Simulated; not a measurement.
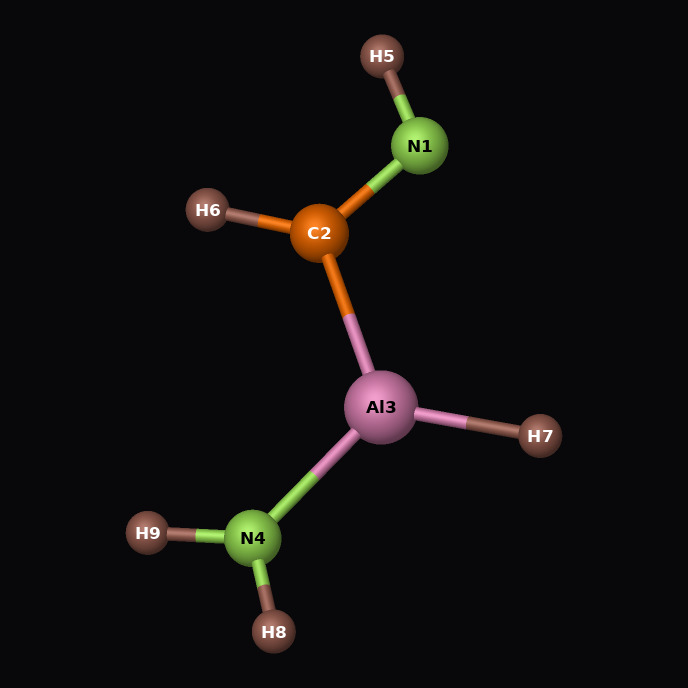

The atoms are numbered. The geometry was computed by an optimisation with PBE-D4/def2-SVP. No frequency run is at hand to confirm it as a minimum.

What are the angles C2–N1–H5, N1–C2–Al3, N1–C2–H6, Al3–C2–H6, C2–Al3–N4, C2–Al3–H7, N4–Al3–H7, Al3–N4–H8, Al3–N4–H9?

```csv
angle,degrees
C2–N1–H5,111.3
N1–C2–Al3,114.2
N1–C2–H6,121.3
Al3–C2–H6,124.5
C2–Al3–N4,118.6
C2–Al3–H7,123.0
N4–Al3–H7,118.4
Al3–N4–H8,124.7
Al3–N4–H9,126.0
```

Cost: the calculation behind this (9 atoms in its input) took 15 s (wall time) on 2 threads of Arm Neoverse V2. The host was shared with other jobs. The program was a development build.
